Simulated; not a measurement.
Geometry relaxation, with input and output: NaH₄ (part 1 of 2)

The run: geometry relaxation of NaH₄ (5 atoms in the cell). Method and program: DFT PBE, scalar-relativistic, plane waves, PAW, no spin polarisation.

The structure was made by a generator, so it may or may not be a known phase. Figures and captions count atoms from 1; the log counts them from 0 in places.

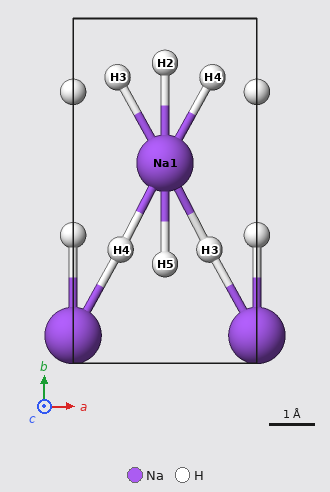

*The structure as given in the input (ball-and-stick view of the cell 2 times as large as that of the calculation, set on its symmetry axes, along the c axis; atoms are numbered from 1 in the order of the input). An atom can appear more than once, as a periodic image.*

**Input**
```yaml
crystal:
  lattice:
    - [2.1118247233, -3.9125303861, 0.0]
    - [2.1118247233, 3.9125303861, 0.0]
    - [-0.6577488053, 0.0, 4.2375284746]
  atoms:
    - { symbol: Na, position: [0.9198887543, 0.0801112457, 0.5] }
    - { symbol: H, position: [0.6289539666, 0.3710460334, 0.5] }
    - { symbol: H, position: [0.4122448007, 0.071061217, 0.4460231916] }
    - { symbol: H, position: [0.928938783, 0.5877551993, 0.5539768084] }
    - { symbol: H, position: [0.2129635153, 0.7870364847, 0.5] }
basis:
  ecutwfc: 420
kpoints:
  mp_grid: { grid: [10, 10, 10] }
hamiltonian:
  xc: pbe
scf:
  occupations: { method: gaussian, width: 0.1 }
output:
  forces: true
  stress: true
  eigenvalues: true
  write_density: true
  write_potential: true
  elf: true
  volumetric_format: npy
relax:
  adjacent_minimum: "off"
  f_tol: 0.01
  max_steps: 80
  cell: { stress_tol: 0.05 }
```

Launch command:
```bash
dft run input.yaml --threads 1 --pin off --max-ram 2560MiB --backend cpu --events-out ev --progress --plain --runs-dir out
```

**What the program printed**
```
Engine: dft, x86_64-unknown-linux-gnu
Pseudopotentials: kind: paw
Pseudopotential: Na, paw, valence charge 9, recommended cutoff 420 eV (normal), Na.paw
Pseudopotential: H, paw, valence charge 1, recommended cutoff 420 eV (normal), H.paw
Functional definition: PBE
  parameter kappa = 0.804
  parameter beta = 0.06672455060314922
  exchange = pbe_x(kappa = kappa, mu = beta*pi^2/3)
  correlation = pbe_c(beta = beta)
Crystal: 5 atoms, lattice volume = 70.026 Å³
Basis set: ecut = 420 eV, 1353 PW (Γ), exchange–correlation on 60×60×60 points (8 copies of the dense FFT grid, shifted against one another)
Bands: 12, of which v1, the nominal top of the filled ones, is band 7 counted from 1 (6 counted from 0)
Symmetry: 2 space group operations
Space group: C2 (ITA 5), of the structure as read, at distance tolerance 4.1e-5 Å
k-points: 282 of 1000 (time reversal used)
Non-local potential: Na, projectors of the file, l = 0: 3, l = 1: 2, l = 2: 1
Non-local potential: H, projectors of the file, l = 0: 2, l = 1: 1
PAW form: soft (Blöchl's): semilocal exchange-correlation on the pseudo side does not see the compensation charge
PAW one-centre angular grid: Na, 110 points (default); XC on 64 Gauss nodes
PAW one-centre angular grid: H, 110 points (default); XC on 64 Gauss nodes
Initial density: superposition of atomic densities (neutral atoms: chi_scale 0, normalization atom), corrected by the library's trained network
Initial wavefunctions: pseudopotential atomic-orbital guess
Functional: x = pbe(κ = 0.804, μ = 0.2195149727645171), c = pbe(β = 0.06672455060314922)
SCF iter   1: F=—  HF=-1548.161738 eV  |F-HF|=—  |Δ(HF+E_count)|=         —  Δρ=7.56e-3  dr2=8.24e-2  ethr=1.77e-3  ⟨swp⟩=4.9  Hψ=18896  notcnv=0
preconditioner: auto → none  [metal: Δε(μ)=0.022 eV  Ē_g=8.231 eV  σ=0.100 eV  W_gap=0.12  n_scr=8 (ndim 8)  ℏωp=7.4 eV  f_vac=0.052  D(μ)=0.72/eV (n_scr^D=0)  sad-step TF]
SCF iter   2: F=—  HF=-1548.145962 eV  |F-HF|=—  |Δ(HF+E_count)|=   1.58e-2  Δρ=4.27e-3  dr2=3.37e-2  ethr=6.34e-4  ⟨swp⟩=1.0  Hψ=5644  notcnv=0
SCF iter   3: F=—  HF=-1548.140970 eV  |F-HF|=—  |Δ(HF+E_count)|=   4.99e-3  Δρ=1.19e-3  dr2=7.00e-4  ethr=2.59e-4  ⟨swp⟩=2.0  Hψ=4962  notcnv=0
SCF iter   4: F=—  HF=-1548.141578 eV  |F-HF|=—  |Δ(HF+E_count)|=   6.08e-4  Δρ=6.19e-4  dr2=1.75e-4  ethr=5.38e-6  ⟨swp⟩=2.0  Hψ=4728  notcnv=0
SCF iter   5: F=—  HF=-1548.141522 eV  |F-HF|=—  |Δ(HF+E_count)|=   5.61e-5  Δρ=8.04e-5  dr2=4.52e-6  ethr=1.35e-6  ⟨swp⟩=2.3  Hψ=4856  notcnv=0
SCF iter   6: F=—  HF=-1548.141520 eV  |F-HF|=—  |Δ(HF+E_count)|=   2.14e-6  Δρ=9.67e-6  dr2=7.09e-8  ethr=7.69e-10  ⟨swp⟩=10.3  Hψ=24711  notcnv=0
SCF iter   7: F=-1548.141520 eV  HF=-1548.141520 eV  |F-HF|=2.79e-10  |Δ(HF+E_count)|=   1.71e-7  Δρ=1.56e-6  dr2=1.53e-9  ethr=5.46e-10  ⟨swp⟩=6.5  Hψ=18792  notcnv=0
SCF 1 converged in 7 iterations: F = -1548.141520 eV  dr2 = 1.53e-9
  greatest PAW one-centre occupation: 0.999 electrons in one spin orbital (limit 2), on the Na atom at site 0 (counted from 0), in its partial waves of l = 0
relax step   1: F+E_penalty+E_count = -1548.14152042 eV  Δ(F+E_penalty+E_count) = +0.000e0 eV  max|allowed force component| = 2.494e-2 eV/Å  Δτ_max = 0.0000 Å  P = +0.095 GPa  Ω = 70.026 Å³  (7 SCF iters, dr2 threshold 1.00e-7 eV, accepted)
Crystal: 5 atoms, lattice volume = 70.287 Å³
Basis set: ecut = 420 eV, 1369 PW (Γ), exchange–correlation on 60×60×60 points (8 copies of the dense FFT grid, shifted against one another)
Initial density: handed on by an earlier stage of this run
Initial wavefunctions: those handed on with the density
iter 1 solved again at ethr=1.13e-5 eV; its pass at ethr=3.10e-3 eV (dr2=1.47e-3 eV) is discarded
SCF iter   1: F=—  HF=-1548.143300 eV  |F-HF|=—  |Δ(HF+E_count)|=         —  Δρ=1.69e-3  dr2=1.49e-3  ethr=1.13e-5  ⟨swp⟩=1.4  Hψ=24946  notcnv=0
preconditioner: auto → none  [metal: Δε(μ)=0.011 eV  Ē_g=10.468 eV  σ=0.100 eV  W_gap=0.06  n_scr=8 (ndim 8)  ℏωp=9.9 eV  f_vac=0.242  D(μ)=0.77/eV (n_scr^D=0)]
SCF iter   2: F=—  HF=-1548.143108 eV  |F-HF|=—  |Δ(HF+E_count)|=   1.92e-4  Δρ=7.77e-4  dr2=2.88e-4  ethr=1.13e-5  ⟨swp⟩=1.0  Hψ=3384  notcnv=0
SCF iter   3: F=—  HF=-1548.143087 eV  |F-HF|=—  |Δ(HF+E_count)|=   2.14e-5  Δρ=5.06e-5  dr2=1.21e-6  ethr=2.21e-6  ⟨swp⟩=1.5  Hψ=3624  notcnv=0
SCF iter   4: F=—  HF=-1548.143070 eV  |F-HF|=—  |Δ(HF+E_count)|=   1.64e-5  Δρ=1.49e-5  dr2=1.07e-7  ethr=1.92e-9  ⟨swp⟩=10.7  Hψ=27223  notcnv=0
SCF iter   5: F=-1548.143071 eV  HF=-1548.143071 eV  |F-HF|=1.70e-8  |Δ(HF+E_count)|=   1.27e-7  Δρ=3.90e-6  dr2=9.26e-9  ethr=8.20e-10  ⟨swp⟩=5.6  Hψ=16457  notcnv=0
SCF 2 converged in 5 iterations: F = -1548.143071 eV  dr2 = 9.26e-9
relax step   2: F+E_penalty+E_count = -1548.14307053 eV  Δ(F+E_penalty+E_count) = -1.550e-3 eV  max|allowed force component| = 4.586e-2 eV/Å  Δτ_max = 0.0307 Å  P = +0.016 GPa  Ω = 70.287 Å³  energy of the carried Pulay correction = -1.600e-4 eV  (5 SCF iters, dr2 threshold 2.49e-7 eV, accepted)
[... from here on the SCF iterations and repeated set-up lines of each step are left out, up to the last step ...]
SCF 3 converged in 4 iterations: F = -1548.144449 eV  dr2 = 5.76e-8
relax step   3: F+E_penalty+E_count = -1548.14444948 eV  Δ(F+E_penalty+E_count) = -1.379e-3 eV  max|allowed force component| = 3.591e-2 eV/Å  Δτ_max = 0.0172 Å  P = -0.042 GPa  Ω = 70.570 Å³  energy of the carried Pulay correction = -3.324e-4 eV  (4 SCF iters, dr2 threshold 1.31e-7 eV, accepted)
SCF 4 converged in 6 iterations: F = -1548.151515 eV  dr2 = 8.56e-8
relax step   4: F+E_penalty+E_count = -1548.15151507 eV  Δ(F+E_penalty+E_count) = -7.066e-3 eV  max|allowed force component| = 7.285e-2 eV/Å  Δτ_max = 0.0718 Å  P = -0.359 GPa  Ω = 71.576 Å³  energy of the carried Pulay correction = -9.401e-4 eV  (6 SCF iters, dr2 threshold 1.18e-7 eV, accepted)
SCF 5 converged in 6 iterations: F = -1548.145049 eV  dr2 = 6.45e-8
relax step   5: F+E_penalty+E_count = -1548.14504917 eV  Δ(F+E_penalty+E_count) = +6.466e-3 eV  max|allowed force component| = 1.871e-1 eV/Å  Δτ_max = 0.1767 Å  P = -0.786 GPa  Ω = 72.515 Å³  energy of the carried Pulay correction = -1.499e-3 eV  (6 SCF iters, dr2 threshold 5.00e-7 eV, rejected (line search))
SCF 6 converged in 9 iterations: F = -1548.165792 eV  dr2 = 3.78e-12
relax step   6: F+E_penalty+E_count = -1548.16579177 eV  Δ(F+E_penalty+E_count) = -1.428e-2 eV  max|allowed force component| = 1.890e-2 eV/Å  Δτ_max = 0.0922 Å  P = +0.219 GPa  Ω = 70.789 Å³  energy of the carried Pulay correction = -4.652e-4 eV  (9 SCF iters, accepted)
SCF 7 converged in 5 iterations: F = -1548.170290 eV  dr2 = 1.44e-7
relax step   7: F+E_penalty+E_count = -1548.17029017 eV  Δ(F+E_penalty+E_count) = -4.498e-3 eV  max|allowed force component| = 5.224e-2 eV/Å  Δτ_max = 0.0655 Å  P = +0.010 GPa  Ω = 71.106 Å³  energy of the carried Pulay correction = -6.569e-4 eV  (5 SCF iters, dr2 threshold 4.53e-7 eV, accepted)
SCF 8 converged in 6 iterations: F = -1548.150032 eV  dr2 = 3.23e-7
relax step   8: F+E_penalty+E_count = -1548.15003221 eV  Δ(F+E_penalty+E_count) = +2.026e-2 eV  max|allowed force component| = 2.907e-1 eV/Å  Δτ_max = 0.1213 Å  P = -0.174 GPa  Ω = 71.240 Å³  energy of the carried Pulay correction = -7.379e-4 eV  (6 SCF iters, dr2 threshold 5.00e-7 eV, rejected (line search))
SCF 9 converged in 8 iterations: F = -1548.176314 eV  dr2 = 2.45e-11
relax step   9: F+E_penalty+E_count = -1548.17631414 eV  Δ(F+E_penalty+E_count) = -6.024e-3 eV  max|allowed force component| = 4.809e-2 eV/Å  Δτ_max = 0.0420 Å  P = -0.103 GPa  Ω = 71.168 Å³  energy of the carried Pulay correction = -6.943e-4 eV  (8 SCF iters, accepted)
SCF 10 converged in 5 iterations: F = -1548.181702 eV  dr2 = 7.85e-8
relax step  10: F+E_penalty+E_count = -1548.18170171 eV  Δ(F+E_penalty+E_count) = -5.388e-3 eV  max|allowed force component| = 3.962e-2 eV/Å  Δτ_max = 0.0236 Å  P = -0.081 GPa  Ω = 70.668 Å³  energy of the carried Pulay correction = -3.918e-4 eV  (5 SCF iters, dr2 threshold 5.00e-7 eV, accepted)
SCF 11 converged in 5 iterations: F = -1548.190179 eV  dr2 = 1.21e-7
relax step  11: F+E_penalty+E_count = -1548.19017905 eV  Δ(F+E_penalty+E_count) = -8.477e-3 eV  max|allowed force component| = 3.561e-2 eV/Å  Δτ_max = 0.0280 Å  P = -0.073 GPa  Ω = 69.801 Å³  energy of the carried Pulay correction = +1.383e-4 eV  (5 SCF iters, dr2 threshold 5.00e-7 eV, accepted)
SCF 12 converged in 6 iterations: F = -1548.199125 eV  dr2 = 2.34e-7
relax step  12: F+E_penalty+E_count = -1548.19912519 eV  Δ(F+E_penalty+E_count) = -8.946e-3 eV  max|allowed force component| = 1.214e-1 eV/Å  Δτ_max = 0.0508 Å  P = -0.021 GPa  Ω = 68.075 Å³  energy of the carried Pulay correction = +1.213e-3 eV  (6 SCF iters, dr2 threshold 4.84e-7 eV, accepted)
SCF 13 converged in 5 iterations: F = -1548.214956 eV  dr2 = 4.43e-7
relax step  13: F+E_penalty+E_count = -1548.21495583 eV  Δ(F+E_penalty+E_count) = -1.583e-2 eV  max|allowed force component| = 2.763e-2 eV/Å  Δτ_max = 0.0248 Å  P = -0.323 GPa  Ω = 65.827 Å³  energy of the carried Pulay correction = +2.654e-3 eV  (5 SCF iters, dr2 threshold 5.00e-7 eV, accepted)
SCF 14 converged in 5 iterations: F = -1548.230372 eV  dr2 = 3.71e-7
relax step  14: F+E_penalty+E_count = -1548.23037217 eV  Δ(F+E_penalty+E_count) = -1.542e-2 eV  max|allowed force component| = 2.075e-2 eV/Å  Δτ_max = 0.0083 Å  P = -0.291 GPa  Ω = 62.301 Å³  energy of the carried Pulay correction = +5.013e-3 eV  (5 SCF iters, dr2 threshold 5.00e-7 eV, accepted)
SCF 15 converged in 5 iterations: F = -1548.246998 eV  dr2 = 4.77e-7
relax step  15: F+E_penalty+E_count = -1548.24699765 eV  Δ(F+E_penalty+E_count) = -1.663e-2 eV  max|allowed force component| = 2.552e-2 eV/Å  Δτ_max = 0.0195 Å  P = -0.256 GPa  Ω = 58.274 Å³  energy of the carried Pulay correction = +7.866e-3 eV  (5 SCF iters, dr2 threshold 5.00e-7 eV, accepted)
SCF 16 converged in 6 iterations: F = -1548.260527 eV  dr2 = 9.25e-8
relax step  16: F+E_penalty+E_count = -1548.26052733 eV  Δ(F+E_penalty+E_count) = -1.353e-2 eV  max|allowed force component| = 2.726e-2 eV/Å  Δτ_max = 0.0310 Å  P = -0.102 GPa  Ω = 54.142 Å³  energy of the carried Pulay correction = +1.099e-2 eV  (6 SCF iters, dr2 threshold 5.00e-7 eV, accepted)
SCF 17 converged in 6 iterations: F = -1548.267147 eV  dr2 = 1.26e-7
relax step  17: F+E_penalty+E_count = -1548.26714711 eV  Δ(F+E_penalty+E_count) = -6.620e-3 eV  max|allowed force component| = 2.410e-2 eV/Å  Δτ_max = 0.0669 Å  P = +0.191 GPa  Ω = 49.687 Å³  energy of the carried Pulay correction = +1.460e-2 eV  (6 SCF iters, dr2 threshold 4.84e-7 eV, accepted)
SCF 18 converged in 5 iterations: F = -1548.260405 eV  dr2 = 3.98e-7
relax step  18: F+E_penalty+E_count = -1548.26040538 eV  Δ(F+E_penalty+E_count) = +6.742e-3 eV  max|allowed force component| = 1.584e-2 eV/Å  Δτ_max = 0.0545 Å  P = +0.701 GPa  Ω = 51.007 Å³  energy of the carried Pulay correction = +1.350e-2 eV  (5 SCF iters, dr2 threshold 5.00e-7 eV, rejected (line search))
SCF 19 converged in 9 iterations: F = -1548.269049 eV  dr2 = 1.48e-11
relax step  19: F+E_penalty+E_count = -1548.26904867 eV  Δ(F+E_penalty+E_count) = -1.902e-3 eV  max|allowed force component| = 1.130e-3 eV/Å  Δτ_max = 0.0090 Å  P = +0.003 GPa  Ω = 50.526 Å³  energy of the carried Pulay correction = +1.390e-2 eV  (9 SCF iters, accepted)
SCF 20 converged in 5 iterations: F = -1548.268213 eV  dr2 = 9.02e-8
relax step  20: F+E_penalty+E_count = -1548.26821275 eV  Δ(F+E_penalty+E_count) = +8.359e-4 eV  max|allowed force component| = 3.178e-2 eV/Å  Δτ_max = 0.0201 Å  P = +0.226 GPa  Ω = 51.276 Å³  energy of the carried Pulay correction = +1.328e-2 eV  (5 SCF iters, dr2 threshold 1.19e-7 eV, rejected (line search))
SCF 21 converged in 9 iterations: F = -1548.269065 eV  dr2 = 2.69e-12
relax step  21: F+E_penalty+E_count = -1548.26906454 eV  Δ(F+E_penalty+E_count) = -1.587e-5 eV  max|allowed force component| = 4.029e-3 eV/Å  Δτ_max = 0.0015 Å  P = -0.010 GPa  Ω = 50.948 Å³  energy of the carried Pulay correction = +1.355e-2 eV  (9 SCF iters, accepted)
SCF 22 converged in 5 iterations: F = -1548.268936 eV  dr2 = 4.69e-9
relax step  22: F+E_penalty+E_count = -1548.26893570 eV  Δ(F+E_penalty+E_count) = +1.288e-4 eV  max|allowed force component| = 2.530e-4 eV/Å  Δτ_max = 0.0020 Å  P = -0.000 GPa  Ω = 51.209 Å³  energy of the carried Pulay correction = +1.333e-2 eV  (5 SCF iters, dr2 threshold 1.67e-8 eV, accepted)
SCF 23 converged in 7 iterations: F = -1548.272348 eV  dr2 = 2.17e-11
relax step  23: F+E_penalty+E_count = -1548.27234793 eV  Δ(F+E_penalty+E_count) = -3.412e-3 eV  max|allowed force component| = 7.732e-4 eV/Å  Δτ_max = 0.0000 Å  P = +0.058 GPa  Ω = 51.209 Å³  stress off target by 1.77e-1 GPa  SCF on the basis re-selected at this cell (its energy is not comparable with the rows above)  (7 SCF iters)
SCF 24 converged in 5 iterations: F = -1548.272797 eV  dr2 = 1.82e-8
relax step  24: F+E_penalty+E_count = -1548.27279680 eV  Δ(F+E_penalty+E_count) = -4.489e-4 eV  max|allowed force component| = 4.952e-4 eV/Å  Δτ_max = 0.0072 Å  P = +0.023 GPa  Ω = 51.175 Å³  energy of the carried Pulay correction = +3.540e-5 eV  (5 SCF iters, dr2 threshold 7.83e-8 eV, accepted)
SCF 25 converged in 6 iterations: F = -1548.272693 eV  dr2 = 1.78e-9
relax step  25: F+E_penalty+E_count = -1548.27269337 eV  Δ(F+E_penalty+E_count) = +1.034e-4 eV  max|allowed force component| = 1.496e-3 eV/Å  Δτ_max = 0.0038 Å  P = -0.001 GPa  Ω = 51.322 Å³  energy of the carried Pulay correction = -1.025e-4 eV  (6 SCF iters, dr2 threshold 1.11e-8 eV, accepted)
Basis set: ecut = 420 eV, 997 PW (Γ), exchange–correlation on 72×72×48 points (8 copies of the dense FFT grid, shifted against one another)
iter 1 solved again at ethr=7.59e-8 eV; its pass at ethr=3.10e-3 eV (dr2=9.87e-6 eV) is discarded
SCF iter   1: F=—  HF=-1548.272486 eV  |F-HF|=—  |Δ(HF+E_count)|=         —  Δρ=1.59e-4  dr2=3.28e-7  ethr=7.59e-8  ⟨swp⟩=3.1  Hψ=26557  notcnv=0
preconditioner: auto → Kerker (q_TF=auto, 2.170 Å⁻¹)  [metal: Δε(μ)=0.040 eV  Ē_g=11.316 eV  σ=0.100 eV  W_gap=0.22  n_scr=10 (ndim 8)  ℏωp=11.6 eV  f_vac=0.000  D(μ)=0.59/eV (n_scr^D=0)]
SCF iter   2: F=—  HF=-1548.272743 eV  |F-HF|=—  |Δ(HF+E_count)|=   2.57e-4  Δρ=8.05e-5  dr2=7.99e-8  ethr=2.52e-9  ⟨swp⟩=2.0  Hψ=5251  notcnv=0
SCF iter   3: F=—  HF=-1548.272831 eV  |F-HF|=—  |Δ(HF+E_count)|=   8.79e-5  Δρ=3.95e-6  dr2=6.42e-10  ethr=6.15e-10  ⟨swp⟩=2.6  Hψ=4858  notcnv=0
SCF iter   4: F=—  HF=-1548.272831 eV  |F-HF|=—  |Δ(HF+E_count)|=   1.79e-7  Δρ=4.87e-7  dr2=1.38e-10  ethr=1.00e-12  ⟨swp⟩=7.2  Hψ=16716  notcnv=0
SCF iter   5: F=-1548.272831 eV  HF=-1548.272831 eV  |F-HF|=2.68e-11  |Δ(HF+E_count)|=  1.23e-10  Δρ=2.05e-7  dr2=4.73e-11  ethr=1.00e-12  ⟨swp⟩=5.6  Hψ=11340  notcnv=0
SCF 26 converged in 5 iterations: F = -1548.272831 eV  dr2 = 4.73e-11
relax step  26: F+E_penalty+E_count = -1548.27283077 eV  Δ(F+E_penalty+E_count) = -1.374e-4 eV  max|allowed force component| = 1.497e-3 eV/Å  Δτ_max = 0.0000 Å  P = +0.001 GPa  Ω = 51.322 Å³  stress off target by 2.23e-2 GPa  SCF on the basis re-selected at this cell (its energy is not comparable with the rows above)  (5 SCF iters)
```

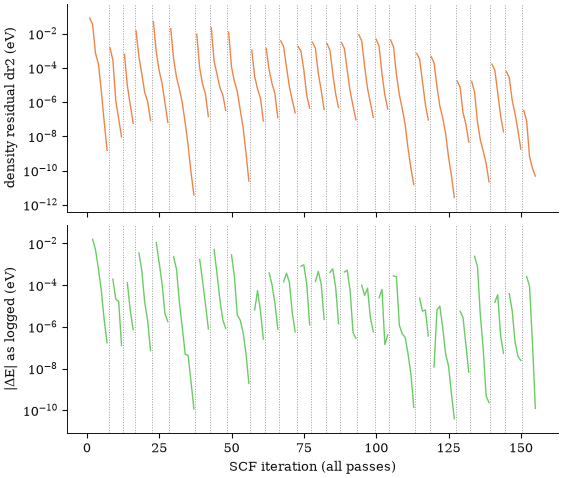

*Convergence of the self-consistent field: density residual dr2 and size of the energy change against the SCF iteration. The dotted lines part the SCF passes of the relaxation: geometry steps, rejected trials and re-solves on a re-selected basis.*

The 26 passes take 4 to 9 iterations each, 155 in all.

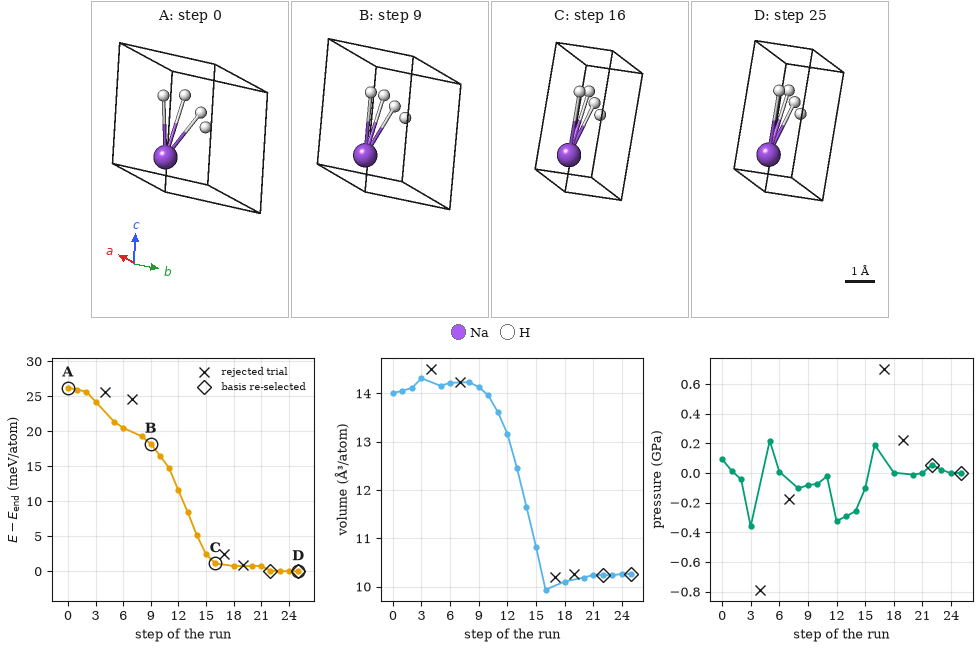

*Frames of the relaxation (ball-and-stick view of the reduced cell, seen at an oblique angle) above the curves, on which the letters mark them (the first geometry is step 0 here and step 1 in the log).*

Run time: the PBE cell relaxation behind this (5 atoms in its input) took 21 min of wall time on one thread of Intel Xeon at 2.5 GHz (Skylake/Cascade Lake), with a peak memory of 0.67 GiB. The host was shared with other jobs. The program was a development build.
